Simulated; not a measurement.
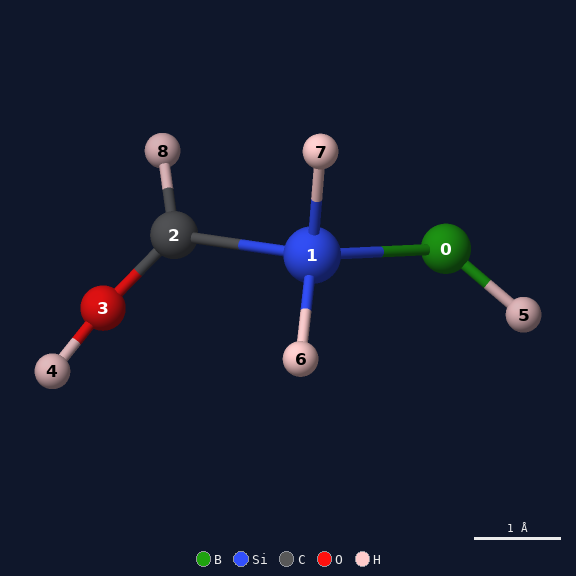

The picture shows the input geometry. Atoms are numbered from 0, in the order of the input.

The calculation was set up as follows.

```yaml
crystal:
  periodic: [false, false, false]
  atoms:
    - {symbol: B, position_ang: [-0.911011, 0.942471, 1.040160]}
    - {symbol: Si, position_ang: [0.666363, -0.064953, 0.319225]}
    - {symbol: C, position_ang: [0.188988, -0.784842, -1.410611]}
    - {symbol: O, position_ang: [0.700747, -0.435922, -2.441053]}
    - {symbol: H, position_ang: [1.375338, -0.151928, -3.077585]}
    - {symbol: H, position_ang: [-0.817542, 2.017326, 1.551649]}
    - {symbol: H, position_ang: [1.942651, 0.681522, 0.195009]}
    - {symbol: H, position_ang: [0.850089, -1.252085, 1.208984]}
    - {symbol: H, position_ang: [-0.621516, -1.554209, -1.429990]}
basis:
  gaussian: {orbitals: def2-SVP}
hamiltonian: {xc: pbe, dispersion: d4}
relax: {f_tol: 0.03, max_steps: 250}
```

It was started with:

```sh
dft run in.yaml --threads 2 --pin off --events-out ev --progress --plain --max-ram 4352MiB
```

Output (its end):

```
mean field -11702.46996078 eV, -430.0578388398 hartree, gradient 1.1e-5 eV, S^2 0.000000; 1 other end points of the search recorded, 0 dependent functions left out
the calculation of the forces begins
reference -11702.46999439 eV, -430.0578400748 hartree; 19, 19 occupied and 66, 66 virtual orbitals, 941 factors
Total energy: -11702.63027396 eV, -430.0637302402 hartree
Atom 0 at    -0.567857     0.624582     0.087620 Å, force    -0.013018     0.006007     0.024096 eV/Å
Atom 1 at     1.142876    -0.297424     0.554296 Å, force     0.003693     0.005293    -0.006172 eV/Å
Atom 2 at     0.204897     0.029798    -1.055650 Å, force    -0.004596    -0.005835    -0.025396 eV/Å
Atom 3 at     0.230508     0.096748    -2.408488 Å, force     0.018386    -0.013083     0.009581 eV/Å
Atom 4 at     0.906144    -0.532552    -2.729683 Å, force    -0.012699     0.009871     0.004914 eV/Å
Atom 5 at    -1.529225     1.316568     0.335063 Å, force     0.013260    -0.009854    -0.006080 eV/Å
Atom 6 at     2.396486     0.515782     0.718562 Å, force    -0.006492    -0.003154     0.000708 eV/Å
Atom 7 at     1.358916    -1.712777     1.019191 Å, force    -0.001752     0.003572    -0.000316 eV/Å
Atom 8 at    -0.768638    -0.643344    -0.565123 Å, force     0.003217     0.007183    -0.001336 eV/Å
Dipole moment:     0.173802    -0.292128    -0.240208 e Å
```

Cost: the run behind this (9 atoms in its input) needed 40 s of wall time on 2 threads of Arm Neoverse V2. The host was shared, and the program was a development build.
